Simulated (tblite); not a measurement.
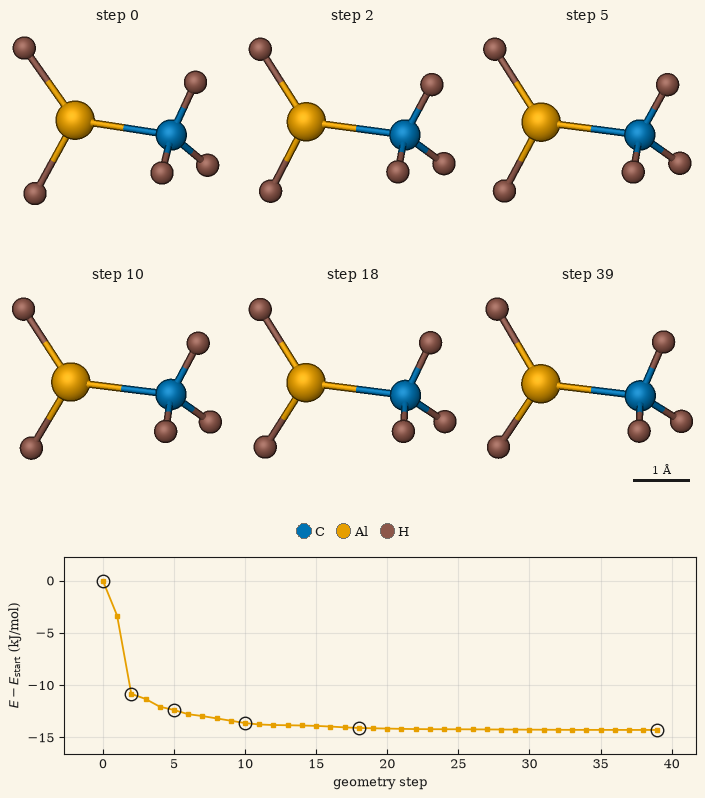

Frames of a relaxation of CH5Al, marked on the history of the run. The picture is a ball-and-stick view, seen at a tilt.

Theory: GFN2-xTB geometry optimisation, gas phase in tblite 0.8.0. 

### Describe the path.

The atom that moves furthest after the best rigid fit is an H atom (0.18 Å). Largest moves by element: H 0.18 Å, Al 0.14 Å, C 0.04 Å. Near-neighbour distances that change, for instance: Al–H 1.598 → 1.551 Å, Al–C 1.969 → 1.985 Å, C–H 1.108 → 1.097 Å. Bond angles that change, for instance: C–Al–H 116.4° → 124.2°, H–C–H 113.7° → 106.6°, Al–C–H 106.4° → 112.9°. After 39 geometry steps the energy has fallen by 14.3 kJ/mol. From step 0 to 2: the Al atom moves most (0.09 Å), energy −10.8 kJ/mol. From step 2 to 5: the Al atom moves most (0.03 Å), energy −1.55 kJ/mol. From step 5 to 10: an H atom moves most (0.07 Å), energy −1.25 kJ/mol. From step 10 to 18: an H atom moves most (0.06 Å), energy −0.47 kJ/mol. From step 18 to 39: H atoms move most (0.04 Å), energy −0.19 kJ/mol.

```tsv
step	E − E(0), kJ/mol
0	0.00
1	-3.34
2	-10.82
3	-11.31
4	-12.05
5	-12.37
6	-12.77
7	-12.95
8	-13.18
9	-13.40
10	-13.62
12	-13.81
13	-13.83
15	-13.89
16	-13.95
18	-14.09
19	-14.12
21	-14.18
22	-14.20
24	-14.21
25	-14.22
27	-14.23
28	-14.24
30	-14.25
31	-14.26
33	-14.27
34	-14.27
36	-14.28
37	-14.28
39	-14.28
```

A run of the GFN2-xTB geometry optimisation behind this (7 atoms in its input) took 0.07 s (wall time) on one thread of Arm Neoverse V2, with a peak memory of 0.18 GiB. The host was shared with other jobs, which can slow a run.
